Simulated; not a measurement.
# Anchor groups on (GeH2)4 between Au (111), adatom

How much does the anchor group change the conductance?

Set-up. Plane waves with PAW datasets, PBE, no spin-orbit coupling. The bridge and the tips are relaxed, the rest of the electrodes held; T(E) comes from matching to semi-infinite leads, and G is the program's own average at 300 K. Faces are 3×3 cells of 47 to 74 metal atoms in all. The error column is the largest term of the program's estimate.

What came out:

| ends | G (G₀) | error term of G (%) |
| --- | --- | --- |
| isocyanide ends | 0.0019 | 35 |
| nitrile ends | 0.0038 | 124 |
| bound directly to the metal | 0.32 | 10 |

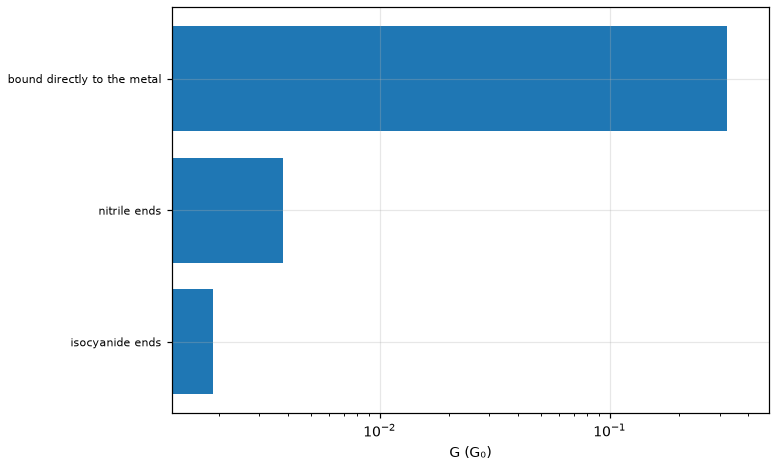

Conductance, on a logarithmic axis.

**Reading.** The conductance runs from 0.0019 G₀ (isocyanide ends) to 0.32 G₀ (bound directly to the metal), 2.2 decades.

Caveats: One built geometry a row, whose anchor torsions and contact lengths can move G severalfold; rows with an error term over 50 % are rough, and junctions over 400 %, saturated chains with a gauche kink, phenylene ethynylenes twisted by over 30°, acetylide ends, chain electrodes and runs without the program's own G are left out. Semilocal functionals put frontier levels too near the Fermi level, so values are too high as a rule, most of all where a resonance reaches the Fermi level. No row is spin-polarised. Runs on some systems are kept out of this data set and are not in the table, so it may lack members of the series.

Measured cost of this study's runs, whether or not they are used above (SCF, transmission and DOS, PBE, k-mesh 4×4×1, cutoff 420 eV), all on 1 × NVIDIA GB200 (shared by up to 2 runs) with 16 threads of Arm Neoverse V2, shared host:

| formula | atoms | wall time |
| --- | --- | --- |
| Ge2H4Au37CN | 90 | 9 min |
| Ge4H8Au47C2N2 | 63 | 4 min |
| Ge2H4Au37 | 86 | 3.9 min |
